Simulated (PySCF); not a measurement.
C$_{3}$H$_{7}$FSeSi (SMILES F[C@]1([SiH3])CC[Se]1)

Input file:

```
{"job": {"kind": "uv", "xc": "CAM-B3LYP", "basis": "def2-SVPD", "nstates": 8, "ntriplets": 3}, "charge": 0, "multiplicity": 1}
F      0.753203    -0.107402     1.998149
C      0.359462    -0.197926     0.684092
Si     1.876305     0.044255    -0.470945
C     -0.891205     0.633232     0.402712
C     -1.685341    -0.402251    -0.387205
Se    -0.626482    -1.925393     0.322858
H      2.407367     1.370471    -0.158129
H      2.816618    -1.028700    -0.173288
H      1.358335    -0.021400    -1.836449
H     -0.698230     1.566962    -0.128975
H     -1.386711     0.865830     1.346843
H     -2.745874    -0.468813    -0.152891
H     -1.541835    -0.328379    -1.464501
```

Command:

```sh
OMP_NUM_THREADS=1 python probes_run.py task.json out
```

Geometry: GFN2-xTB.

Computed with CAM-B3LYP/def2-SVPD, SCF density, gas phase in PySCF 2.14.0.

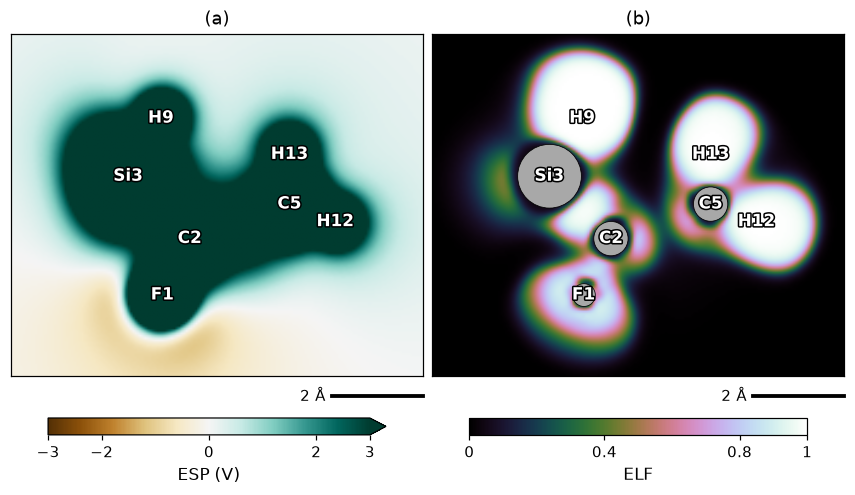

Figure 1. (a) molecular electrostatic potential; (b) ELF on the plane of atoms C2, Si3 and H9. Grey discs cover the atomic cores in the ELF map.

Q: What do the fields say about this system?

A:
- The plane passes through F, C, Si and H nuclei.
- C–F (1.37 Å): the ELF peaks at about 0.85 between the atoms, as expected for a shared but strongly polarised pair.
- C–Si (1.92 Å): the ELF peaks at about 1 between the atoms, as expected for a shared electron pair.
- C–H (1.09 Å): the ELF climbs to about 1 towards the hydrogen, as it does in any bond to H (a covalent bond by its length).
- Si–H (1.46 Å): the ELF climbs to about 1 towards the hydrogen.
- The ELF also peaks beside F1, away from the bonds: lone-pair regions.
- In this plane, outside the dense part of the molecule, the potential is most negative (−1.1 V) near F1.

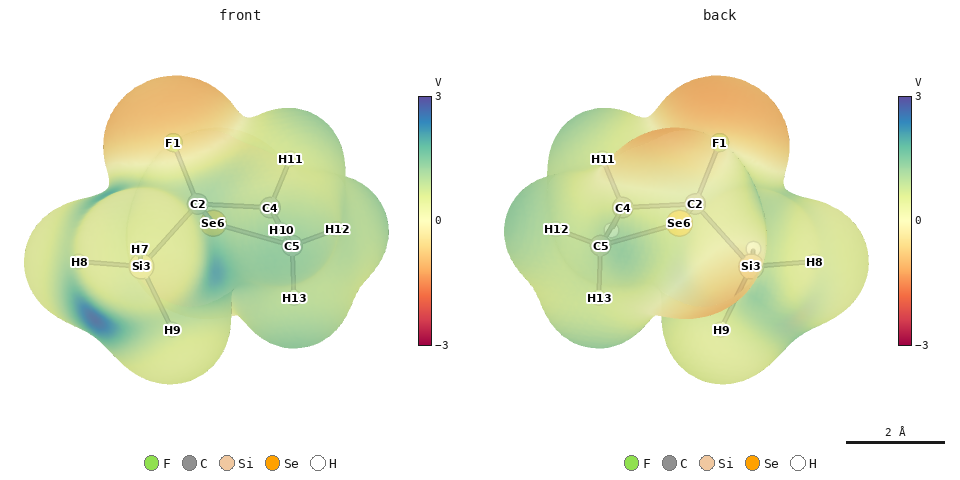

Figure 2. The electrostatic potential painted on the density surface at 0.004 e/bohr³, seen from the front and from behind; red is negative and blue positive.

Q: Describe the electrostatic potential map.

A: The most negative region (about −1.1 V) lies over F1, the most positive (about +2.3 V) over Si3.

Q: What dipole moment does the calculation give?

A: Its dipole moment is 2.43 D.

Timing: the TDDFT CAM-B3LYP/def2-SVPD run behind this (13 atoms in its input) needed 50 s on one thread of Arm Neoverse V2, with a peak memory of 0.94 GiB. The host was shared, so the time is rough.
